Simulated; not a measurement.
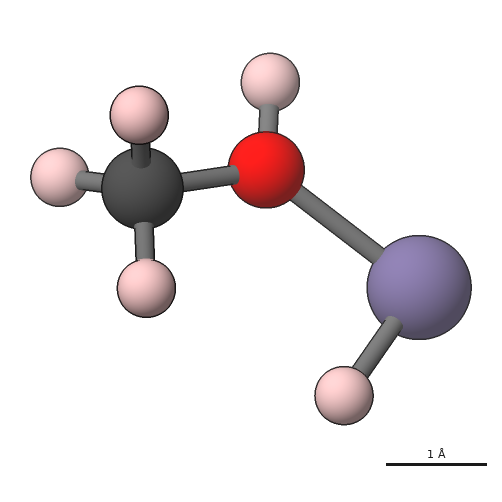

Colours: carbon dark grey, oxygen red, germanium purple, hydrogen pink.

State: charge +1, singlet. Computed geometry: PBE0-D4/def2-TZVP optimisation. No frequency run is at hand to confirm it as a minimum.

Give the formula.

Answer. CH5GeO(+), 8 atoms: 1 carbon, 5 hydrogen, 1 germanium and 1 oxygen.

How many bonds of each kind are drawn?

Answer. 3 C–H, 1 C–O, 1 Ge–O, 1 O–H, 1 Ge–H. Sticks follow a distance rule.

Give the symmetry (Schoenflies symbol).

Answer. Cs.

How many atoms are distinct by symmetry?

Answer. 7: 1 C, 1 O, 1 Ge, 2 H, 1 H, 1 H, 1 H.

Cost: the PBE0-D4/def2-TZVP run behind this (8 atoms in its input) took 38 s of wall time on 2 threads of Arm Neoverse V1. The host was shared, so the time is rough. The program was a development build.
